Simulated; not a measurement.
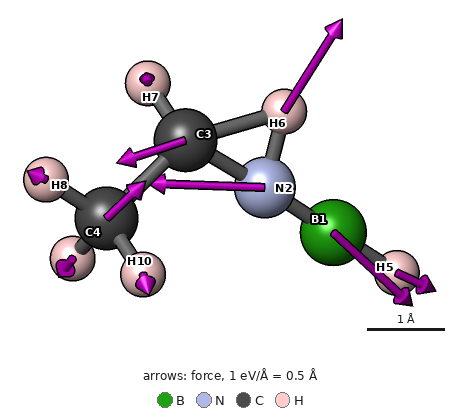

Starting geometry of C₂H₆BN with the computed forces as purple arrows. Style: ball-and-stick. Shown at a tilt.

The run was meant to prepare an end point of a later path (hydrogen shift) calculation, from a guessed geometry; whether the relaxed structure still is that end point isn't judged here.

Level of theory: UKS PBE-D4/def2-SVP.

Input file:
```yaml
crystal:
  periodic: [false, false, false]
  atoms:
    - { symbol: B, position_ang: [-0.69003, 1.67724, -1.35027] }
    - { symbol: "N", position_ang: [-0.00646, 0.89771, -0.66728] }
    - { symbol: C, position_ang: [0.72014, -0.01063, 0.11739] }
    - { symbol: C, position_ang: [-0.19162, -1.05871, 0.7567] }
    - { symbol: H, position_ang: [-1.30409, 2.40257, -1.98116] }
    - { symbol: H, position_ang: [1.01183, 1.02837, -0.83345] }
    - { symbol: H, position_ang: [1.25222, 0.54283, 0.90243] }
    - { symbol: H, position_ang: [0.39703, -1.74652, 1.35882] }
    - { symbol: H, position_ang: [-0.93089, -0.57557, 1.39163] }
    - { symbol: H, position_ang: [-0.71401, -1.62045, -0.01402] }
magnetization:
  spin_polarized: true
basis:
  gaussian: { orbitals: def2-SVP }
hamiltonian:
  xc: pbe
  dispersion: d4
relax:
  f_tol: 0.02
  max_steps: 50
output:
  orbitals: {}
```

Command:
```bash
dft run input.yaml --threads 2 --pin off --max-ram 3072MiB --backend cpu --events-out ev --progress --plain --runs-dir out
```

Q: Is this structure relaxed? If not, where do the atoms go?

A: It isn't relaxed: the largest force vector, on B1, is 3.21 eV/Å. The final displacements have little in common with the starting forces (cosine between the two patterns 0.12). The atom that moves furthest after the best rigid fit is H6 (1.34 Å). By element the largest moves are H 1.34 Å, B 0.24 Å, C 0.23 Å, N 0.23 Å. Some distances before and after: N2–H6 1.040 → 2.071 Å, C3–H6 1.438 → 1.115 Å, B1–H5 1.141 → 1.189 Å, C4–H10 1.087 → 1.108 Å. Bonds break: N2–H6 (1.04 → 2.07 Å). The energy falls by 103.3 kcal/mol in 10 geometry steps. Largest force component: 2.8 eV/Å at the start, 0.013 eV/Å at the end. Cost: 9.3 s on 2 threads of AMD EPYC 9R45 96-Core Processor (Zen 5), with other jobs on the host, peak memory 0.17 GiB.
